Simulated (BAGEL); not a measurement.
**singlet CH2GeN+: a chain of runs**

We compute a single-point energy (singlet CH2GeN+, HF/6-31G*), then a single-point energy (doublet CH2GeN, NEVPT2(3,3)/6-31G*), then a single-point energy (doublet CH2GeN, CASPT2(3,3)/6-31G*) of CH2GeN. 

Program for the calculation: BAGEL 1.2.2.

## Step 1: Starting point

The species is CH2GeN+ (5 atoms), meant as a singlet with charge +1. SMILES of the parent species: `N#[C][GeH2]`. The Ge3–H5 distance was set to 2.071 Å, away from the relaxed value. That shape belongs to the parent species and isn't relaxed for this state.

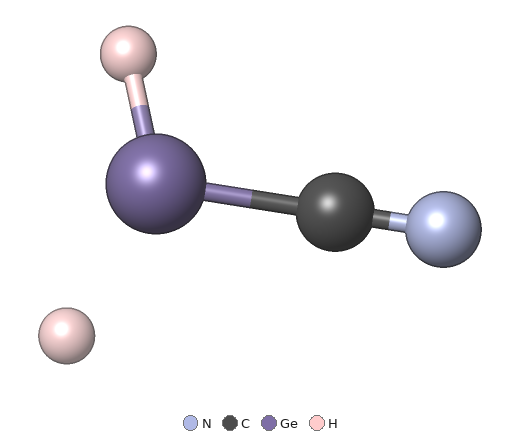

Viewed from a chosen angle; nitrogen light blue, carbon dark grey, germanium purple, hydrogen pink.

## Step 2: A single-point energy at HF/6-31G(d) (density fitting with svp-jkfit, spherical functions) (run 1)

input.json

```json
{ "bagel" : [

{
  "title" : "molecule",
  "basis" : "6-31gs.json",
  "df_basis" : "svp-jkfit",
  "geometry" : [
    { "atom" : "N", "xyz" : [  3.06445925, -2.94188028,  2.26441157 ] },
    { "atom" : "C", "xyz" : [  1.64281829, -2.00948941,  0.89851753 ] },
    { "atom" : "Ge", "xyz" : [ -0.53849258, -0.54060529, -1.57796856 ] },
    { "atom" : "H", "xyz" : [ -3.07639476, -1.93786879, -1.49444266 ] },
    { "atom" : "H", "xyz" : [ -0.76401627,  3.30399716, -0.88609258 ] }
  ]
},
{ "title" : "hf", "charge" : 1 },
{ "title" : "print", "file" : "orbitals.molden", "orbitals" : true }

]}
```

The basis set 6-31G* is read from a file made from the Basis Set Exchange's data (not shown).

On the command line:

```
$ BAGEL_NUM_THREADS=1 BAGEL input.json > input.out
```

The log of the run:

```text
* using 1 threads per process

  ===============================================================
  ===============================================================

  *** Geometry ***

  { "atom" : "N", "xyz" : [      3.064459,     -2.941880,      2.264412 ] },
  { "atom" : "C", "xyz" : [      1.642818,     -2.009489,      0.898518 ] },
  { "atom" : "Ge", "xyz" : [     -0.538493,     -0.540605,     -1.577969 ] },
  { "atom" : "H", "xyz" : [     -3.076395,     -1.937869,     -1.494443 ] },
  { "atom" : "H", "xyz" : [     -0.764016,      3.303997,     -0.886093 ] },

  Number of auxiliary basis functions:      454

  Since a DF basis is specified, we compute 2- and 3-index integrals:
    o Being stored without compression. Storage requirement is 0.015 GB

  Number of basis functions:       64
  Number of electrons      :       47

    * METHOD: MOLECULE                             0.20

  *** RHF ***

  === Nuclear Repulsion ===
   134.4558375181

      * DIIS with orbital gradients will be used.

  === RHF iteration (6-31gs.json) ===
      0      -2167.89296204          0.02622502           0.05
      1      -2167.93522335          0.02753347           0.05
      2      -2168.12054420          0.00225853           0.05
      3      -2168.12402900          0.00070184           0.05
      4      -2168.12429903          0.00026855           0.05
      5      -2168.12435077          0.00011008           0.05
      6      -2168.12435959          0.00005739           0.05
      7      -2168.12436286          0.00003268           0.05
      8      -2168.12436385          0.00002229           0.05
      9      -2168.12436435          0.00000947           0.05
     10      -2168.12436446          0.00000348           0.05
     11      -2168.12436447          0.00000197           0.05
     12      -2168.12436447          0.00000094           0.05
     13      -2168.12436447          0.00000041           0.05
     14      -2168.12436447          0.00000023           0.05
     15      -2168.12436447          0.00000010           0.05
     16      -2168.12436447          0.00000005           0.05
     17      -2168.12436447          0.00000003           0.05
     18      -2168.12436447          0.00000002           0.05
     19      -2168.12436447          0.00000001           0.05
    * SCF iteration converged.

    * Permanent dipole moment:
           (    1.195033,    -0.968575,     1.570627) a.u.

    * METHOD: HF                                   1.18

    * METHOD: PRINT                                0.01

  ===============================================================
```

It took 1.6 s on 1 thread of Arm Neoverse V2, shared host; peak memory 0.14 GiB.

## Step 3: Doublet neutral CH2GeN: the energy at NEVPT2(3,3)/6-31G(d) (density fitting with svp-jkfit, spherical functions) (run 2)

calc.json

```json
{ "bagel" : [

{
  "title" : "molecule",
  "basis" : "6-31gs.json",
  "df_basis" : "svp-jkfit",
  "geometry" : [
    { "atom" : "N", "xyz" : [  3.06445925, -2.94188028,  2.26441157 ] },
    { "atom" : "C", "xyz" : [  1.64281829, -2.00948941,  0.89851753 ] },
    { "atom" : "Ge", "xyz" : [ -0.53849258, -0.54060529, -1.57796856 ] },
    { "atom" : "H", "xyz" : [ -3.07639476, -1.93786879, -1.49444266 ] },
    { "atom" : "H", "xyz" : [ -0.76401627,  3.30399716, -0.88609258 ] }
  ]
},
{ "title" : "hf", "charge" : 1 },
{ "title" : "casscf", "nstate" : 1, "nact" : 3, "nclosed" : 22, "nspin" : 1, "active" : [21, 24, 25], "maxiter" : 200, "natocc" : true },
{
  "title" : "nevpt2",
  "nstate" : 1,
  "nact" : 3,
  "nclosed" : 22,
  "nspin" : 1,
  "active" : [21, 24, 25],
  "maxiter" : 200,
  "natocc" : true,
  "ncore" : 11
},
{ "title" : "print", "file" : "orbitals.molden", "orbitals" : true }

]}
```

The basis set 6-31G* is read from a file made from the Basis Set Exchange's data (not shown).

On the command line:

```
$ BAGEL_NUM_THREADS=1 BAGEL calc.json > calc.out
```

The log of the run:

```text
* using 1 threads per process

  ===============================================================
  ===============================================================

  *** Geometry ***

  { "atom" : "N", "xyz" : [      3.064459,     -2.941880,      2.264412 ] },
  { "atom" : "C", "xyz" : [      1.642818,     -2.009489,      0.898518 ] },
  { "atom" : "Ge", "xyz" : [     -0.538493,     -0.540605,     -1.577969 ] },
  { "atom" : "H", "xyz" : [     -3.076395,     -1.937869,     -1.494443 ] },
  { "atom" : "H", "xyz" : [     -0.764016,      3.303997,     -0.886093 ] },

  Number of auxiliary basis functions:      454

  Since a DF basis is specified, we compute 2- and 3-index integrals:
    o Being stored without compression. Storage requirement is 0.015 GB

  Number of basis functions:       64
  Number of electrons      :       47

    * METHOD: MOLECULE                             0.20

  *** RHF ***

  === Nuclear Repulsion ===
   134.4558375181

      * DIIS with orbital gradients will be used.

  === RHF iteration (6-31gs.json) ===
      0      -2167.89296204          0.02622502           0.05
      1      -2167.93522335          0.02753347           0.05
      2      -2168.12054420          0.00225853           0.05
      3      -2168.12402900          0.00070184           0.05
      4      -2168.12429903          0.00026855           0.05
      5      -2168.12435077          0.00011008           0.05
      6      -2168.12435959          0.00005739           0.05
      7      -2168.12436286          0.00003268           0.05
      8      -2168.12436385          0.00002229           0.05
      9      -2168.12436435          0.00000947           0.05
     10      -2168.12436446          0.00000348           0.05
     11      -2168.12436447          0.00000197           0.05
     12      -2168.12436447          0.00000094           0.05
     13      -2168.12436447          0.00000041           0.05
     14      -2168.12436447          0.00000023           0.05
     15      -2168.12436447          0.00000010           0.05
     16      -2168.12436447          0.00000005           0.05
     17      -2168.12436447          0.00000003           0.05
     18      -2168.12436447          0.00000002           0.05
     19      -2168.12436447          0.00000001           0.05
    * SCF iteration converged.

    * Permanent dipole moment:
           (    1.195033,    -0.968575,     1.570627) a.u.

    * METHOD: HF                                   1.15

  ---------------------------
      CASSCF calculation
  ---------------------------

    ==== Active orbitals : =====
         Orbital 21
         Orbital 24
         Orbital 25
    ============================

    * nstate   :      1
    * nclosed  :     22
    * nact     :      3
    * nvirt    :     39
  === CASSCF iteration (6-31gs.json) ===

    * Using the second-order algorithm

      0  0     -2168.44063284     1.15e-02      0.02

      1  0     -2168.47456473     1.67e-03      0.30

      2  0     -2168.48484252     1.24e-03      0.27

      3  0     -2168.48793923     3.21e-04      0.28

      4  0     -2168.48803914     1.17e-04      0.27

      5  0     -2168.48804451     3.46e-05      0.28

      6  0     -2168.48804490     9.74e-06      0.28

      7  0     -2168.48804493     2.77e-06      0.28

      8  0     -2168.48804493     8.07e-07      0.28

      9  0     -2168.48804493     2.42e-07      0.28

     10  0     -2168.48804493     7.43e-08      0.26

     11  0     -2168.48804493     2.32e-08      0.25

     12  0     -2168.48804493     7.34e-09      0.23

    * Second-order optimization converged. *

     guess   0:   closed 1..                  open .1.

  === FCI iteration ===

      0  0     -2168.45975389     4.51e-02      0.00
      1  0     -2168.48781984     3.07e-03      0.00
      2  0     -2168.48802118     8.84e-04      0.00
      3  0     -2168.48804308     2.69e-04      0.00
      4  0     -2168.48804492     2.67e-05      0.00
      5  0     -2168.48804493     4.91e-06      0.00
      6  0     -2168.48804493     8.88e-07      0.00
      7  0 *   -2168.48804493     1.02e-15      0.00

     * ci vector, state   0, <S^2> = 0.7500
       2a.    -0.9785795392
       .a2    -0.1730877798
       .2a     0.0799411540
       a.2     0.0678031110

    * METHOD: CASSCF                               3.41

    * freezing 11 orbitals

  === DF-NEVPT2 calculation ===

    * 3-index integral transformation done
    * assembly done

      NEVPT2 correlation energy:   -0.4942187468      0.07

          (+0)     -0.4455902933
          (+0)'    -0.0078063551
          (+1)     -0.0115642170
          (+1)'    -0.0002572242
          (+2)     -0.0003723090
          (-1)     -0.0216564673
          (-1)'    -0.0019947577
          (-2)     -0.0049771231

      NEVPT2 total energy:       -2168.9822636803

    * METHOD: NEVPT2                               0.17

    * METHOD: PRINT                                0.01

  ===============================================================
```

Run time: 5.1 s. Hardware: 1 thread of Arm Neoverse V2, shared host; peak memory 0.14 GiB.

## Step 4: Doublet neutral CH2GeN: the energy at CASPT2(3,3)/6-31G(d) (density fitting with svp-jkfit, spherical functions) (run 3)

caspt2.json

```json
{ "bagel": [

{
  "title": "molecule",
  "basis": "6-31gs.json",
  "df_basis": "svp-jkfit",
  "angstrom": "false",
  "geometry": [
    { "atom": "N", "xyz": [     3.06445925,    -2.94188028,     2.26441157 ] },
    { "atom": "C", "xyz": [     1.64281829,    -2.00948941,     0.89851753 ] },
    { "atom": "Ge", "xyz": [    -0.53849258,    -0.54060529,    -1.57796856 ] },
    { "atom": "H", "xyz": [    -3.07639476,    -1.93786879,    -1.49444266 ] },
    { "atom": "H", "xyz": [    -0.76401627,     3.30399716,    -0.88609258 ] }
  ]
},

{
  "title": "hf",
  "charge": 1
},

{
  "title": "casscf",
  "nstate": 1,
  "nact": 3,
  "nclosed": 22,
  "nspin": 1,
  "active": [21, 24, 25],
  "maxiter": 200,
  "natocc": "true"
},

{
  "title": "print",
  "file": "orbitals.molden",
  "orbitals": "true"
},

{
  "title": "smith",
  "method": "caspt2",
  "ms": "true",
  "xms": "true",
  "sssr": "true",
  "shift": 0.2,
  "shift_imag": "true",
  "ncore": 11
}

]}
```

The basis set 6-31G* is read from a file made from the Basis Set Exchange's data (not shown).

On the command line:

```
$ BAGEL_NUM_THREADS=1 BAGEL caspt2.json > caspt2.out
```

The log of the run:

```text
* using 1 threads per process

  ===============================================================
  ===============================================================

  *** Geometry ***

  { "atom" : "N", "xyz" : [      3.064459,     -2.941880,      2.264412 ] },
  { "atom" : "C", "xyz" : [      1.642818,     -2.009489,      0.898518 ] },
  { "atom" : "Ge", "xyz" : [     -0.538493,     -0.540605,     -1.577969 ] },
  { "atom" : "H", "xyz" : [     -3.076395,     -1.937869,     -1.494443 ] },
  { "atom" : "H", "xyz" : [     -0.764016,      3.303997,     -0.886093 ] },

  Number of auxiliary basis functions:      454

  Since a DF basis is specified, we compute 2- and 3-index integrals:
    o Being stored without compression. Storage requirement is 0.015 GB

  Number of basis functions:       64
  Number of electrons      :       47

    * METHOD: MOLECULE                             0.20

  *** RHF ***

  === Nuclear Repulsion ===
   134.4558375181

      * DIIS with orbital gradients will be used.

  === RHF iteration (6-31gs.json) ===
      0      -2167.89296204          0.02622502           0.05
      1      -2167.93522335          0.02753347           0.05
      2      -2168.12054420          0.00225853           0.05
      3      -2168.12402900          0.00070184           0.05
      4      -2168.12429903          0.00026855           0.05
      5      -2168.12435077          0.00011008           0.05
      6      -2168.12435959          0.00005739           0.05
      7      -2168.12436286          0.00003268           0.05
      8      -2168.12436385          0.00002229           0.05
      9      -2168.12436435          0.00000947           0.05
     10      -2168.12436446          0.00000348           0.05
     11      -2168.12436447          0.00000197           0.05
     12      -2168.12436447          0.00000094           0.05
     13      -2168.12436447          0.00000041           0.05
     14      -2168.12436447          0.00000023           0.05
     15      -2168.12436447          0.00000010           0.05
     16      -2168.12436447          0.00000005           0.05
     17      -2168.12436447          0.00000003           0.05
     18      -2168.12436447          0.00000002           0.05
     19      -2168.12436447          0.00000001           0.05
    * SCF iteration converged.

    * Permanent dipole moment:
           (    1.195033,    -0.968575,     1.570627) a.u.

    * METHOD: HF                                   1.22

  ---------------------------
      CASSCF calculation
  ---------------------------

    ==== Active orbitals : =====
         Orbital 21
         Orbital 24
         Orbital 25
    ============================

    * nstate   :      1
    * nclosed  :     22
    * nact     :      3
    * nvirt    :     39
  === CASSCF iteration (6-31gs.json) ===

    * Using the second-order algorithm

      0  0     -2168.44063284     1.15e-02      0.02

      1  0     -2168.47456473     1.67e-03      0.32

      2  0     -2168.48484252     1.24e-03      0.28

      3  0     -2168.48793923     3.21e-04      0.28

      4  0     -2168.48803914     1.17e-04      0.28

      5  0     -2168.48804451     3.46e-05      0.28

      6  0     -2168.48804490     9.74e-06      0.28

      7  0     -2168.48804493     2.77e-06      0.28

      8  0     -2168.48804493     8.07e-07      0.28

      9  0     -2168.48804493     2.42e-07      0.28

     10  0     -2168.48804493     7.43e-08      0.27

     11  0     -2168.48804493     2.32e-08      0.26

     12  0     -2168.48804493     7.34e-09      0.24

    * Second-order optimization converged. *

     guess   0:   closed 1..                  open .1.

  === FCI iteration ===

      0  0     -2168.45975389     4.51e-02      0.00
      1  0     -2168.48781984     3.07e-03      0.00
      2  0     -2168.48802118     8.84e-04      0.00
      3  0     -2168.48804308     2.69e-04      0.00
      4  0     -2168.48804492     2.67e-05      0.00
      5  0     -2168.48804493     4.91e-06      0.00
      6  0     -2168.48804493     8.88e-07      0.00
      7  0 *   -2168.48804493     1.02e-15      0.00

     * ci vector, state   0, <S^2> = 0.7500
       2a.    -0.9785795392
       .a2    -0.1730877798
       .2a     0.0799411540
       a.2     0.0678031110

    * METHOD: CASSCF                               3.48

    * METHOD: PRINT                                0.01

  === SMITH program ===

    * freezing 11 orbitals

    * Approximate memory requirement for SMITH calulation per MPI process:
      o Storage requirement for T-amplitude, lambda, and residual is 0.01 GB
      o Storage requirement for MO integrals is 0.00 GB
    * Calculating and saving rdm4f

    * Zeroth order energy : state  0       -1.0243161323

    * CASPT2 iteration is performed using orthogonal basis

      -------------------------------------------  CASPT2 iteration  ---------------------------------------------------
       #      aibj      arbs      arbi      airj      risj      airs      arst      rist         Etot      error   time
      ------------------------------------------------------------------------------------------------------------------

       0  -0.44446  -0.00646  -0.02323  -0.01297  -0.00054  -0.00732  -0.00195  -0.00022   -0.4971405  0.0011676   0.04
       1  -0.44461  -0.00650  -0.02327  -0.01309  -0.00057  -0.00744  -0.00199  -0.00023   -0.4976955  0.0002033   0.04
       2  -0.44461  -0.00650  -0.02327  -0.01309  -0.00057  -0.00745  -0.00199  -0.00023   -0.4977129  0.0000362   0.04
       3  -0.44461  -0.00650  -0.02327  -0.01309  -0.00057  -0.00745  -0.00199  -0.00023   -0.4977133  0.0000069   0.04
       4  -0.44461  -0.00650  -0.02327  -0.01309  -0.00057  -0.00745  -0.00199  -0.00023   -0.4977133  0.0000012   0.04
       5  -0.44461  -0.00650  -0.02327  -0.01309  -0.00057  -0.00745  -0.00199  -0.00023   -0.4977133  0.0000002   0.04

      ------------------------------------------------------------------------------------------------------------------

    * CASPT2 energy : state  0    -2168.9887080997
        w/o shift correction      -2168.9857582809
        reference weight              0.8634407276

    * METHOD: SMITH                                0.38

  ===============================================================
```

It took 5.7 s on 1 thread of Arm Neoverse V2, shared host; peak memory 0.14 GiB.

## Step 5: Results

| quantity | value |
| --- | --- |
| run 1, HF/6-31G*: total energy | -2168.12436 Eh |
| run 1, HF/6-31G*: HOMO energy | -18.07 eV |
| run 1, HF/6-31G*: LUMO energy | -8.39 eV |
| run 1, HF/6-31G*: HOMO–LUMO gap | 9.67 eV |
| doublet neutral CH2GeN, run 2: total energy | -2168.98226 Eh |
| doublet neutral CH2GeN, run 3: total energy | -2168.98871 Eh |
